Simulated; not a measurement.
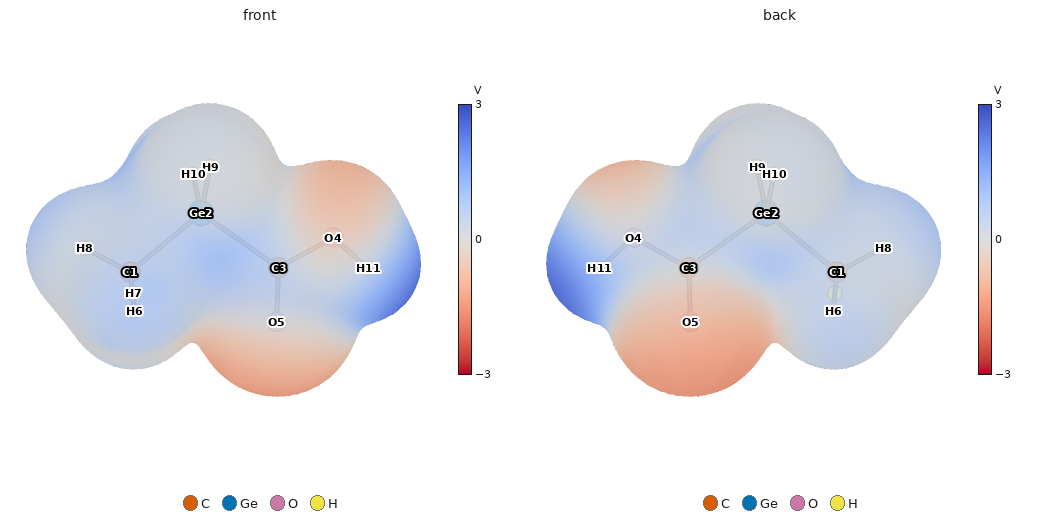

The picture shows: C$_{2}$H$_{6}$GeO$_{2}$. The electrostatic potential painted on the density surface at 0.002 e/bohr³, seen from the front and from behind; the colour scale runs from red (negative) to blue (positive).

Computed with an electronic-structure code, RKS PBE/def2-SVP.

Input

```
crystal:
  periodic: [false, false, false]
  atoms:
    - { symbol: C, position_ang: [-1.0197, 0.1759, 1.2883] }
    - { symbol: Ge, position_ang: [0.708, -0.1672, 0.5943] }
    - { symbol: C, position_ang: [0.6131, -0.3142, -1.3283] }
    - { symbol: O, position_ang: [1.4733, -1.123, -1.908] }
    - { symbol: O, position_ang: [-0.2027, 0.4995, -2.062] }
    - { symbol: H, position_ang: [-1.43, 1.1925, 0.8436] }
    - { symbol: H, position_ang: [-1.7315, -0.5969, 0.9942] }
    - { symbol: H, position_ang: [-0.9917, 0.3215, 2.3753] }
    - { symbol: H, position_ang: [1.2216, -1.4804, 1.245] }
    - { symbol: H, position_ang: [1.6766, 0.986, 1.0122] }
    - { symbol: H, position_ang: [1.87285, -1.51064, -2.72666] }
basis:
  gaussian: { orbitals: def2-SVP }
hamiltonian:
  xc: pbe
relax:
  f_tol: 0.02
  max_steps: 50
output:
  orbitals: {}
```

Launched as:

```sh
dft run input.yaml --threads 2 --pin off --max-ram 3072MiB --backend cpu --events-out ev --progress --plain --runs-dir out
```

The fields are those of the run's last geometry, not of the input's.

Where is the surface potential most negative and most positive?

Answer. The most negative region (about −1.4 V) lies over O5, the most positive (about +2.4 V) over H11. O5 is a likely acceptor of a hydrogen bond.

Timing: the PBE/def2-SVP relaxation behind this (11 atoms in its input) took 17 s on 2 threads of Intel Xeon at 2.6 GHz (Ice Lake), with a peak memory of 0.18 GiB. The host was shared, and the program was a development build.
